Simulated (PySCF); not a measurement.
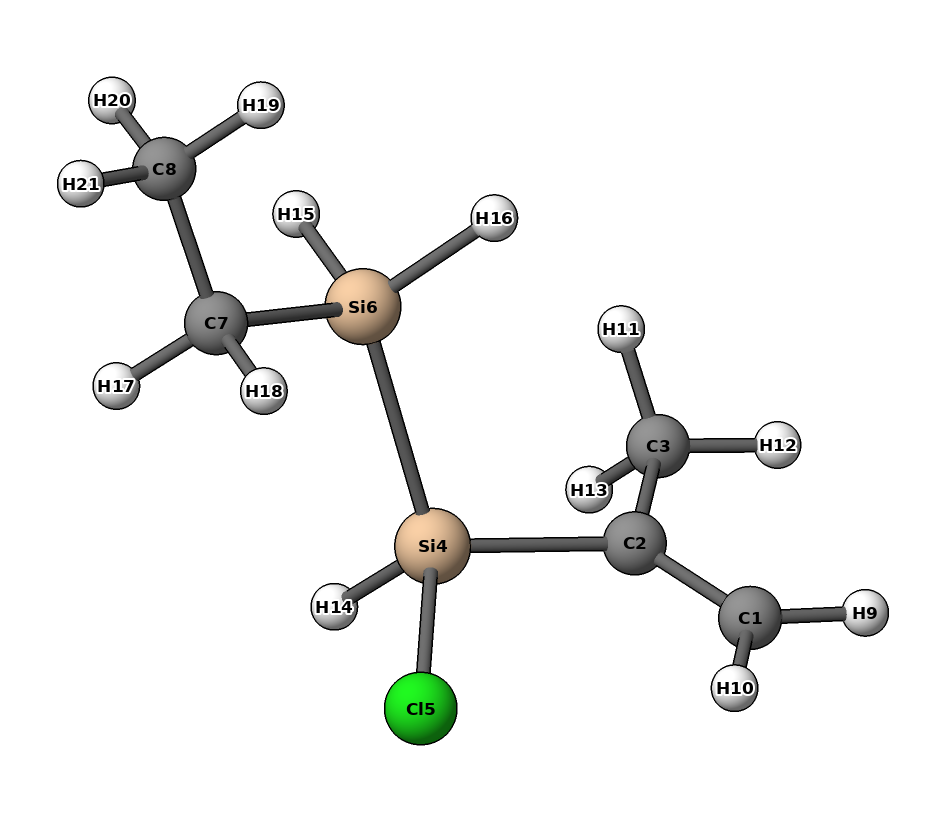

The questions are on isotropic NMR shieldings of the C atoms. The computed structure is the end point of a GFN2-xTB optimisation. No frequency run is at hand to confirm it as a minimum. Properties computed with GIAO PBE0/pcSseg-1 NMR shielding, non-relativistic, gas phase (PySCF 2.14.0).

Which C atom is the most shielded (lowest chemical shift)?

C7 (182.8 ppm).

Which C atom is the least shielded (highest chemical shift)?

C2 (36.4 ppm).

How wide is the range of C shifts?

146.4 ppm.

List the isotropic NMR shieldings of the C atoms.

```json
{"atom": "C1", "σ (ppm)": "51.9"}
{"atom": "C2", "σ (ppm)": "36.4"}
{"atom": "C3", "σ (ppm)": "162.0"}
{"atom": "C7", "σ (ppm)": "182.8"}
{"atom": "C8", "σ (ppm)": "172.8"}
```

The geometry is semi-empirical. Around Si such bond lengths and angles can be off by a tenth of an ångström or more and by several degrees, and values that hang on the shape move with them.

Timing: the PBE0/pcSseg-1 NMR shielding run behind this (21 atoms in its input) took 2.9 min on one thread of Intel Xeon at 2.5 GHz, with a peak memory of 1.1 GiB. The host was shared with other jobs.
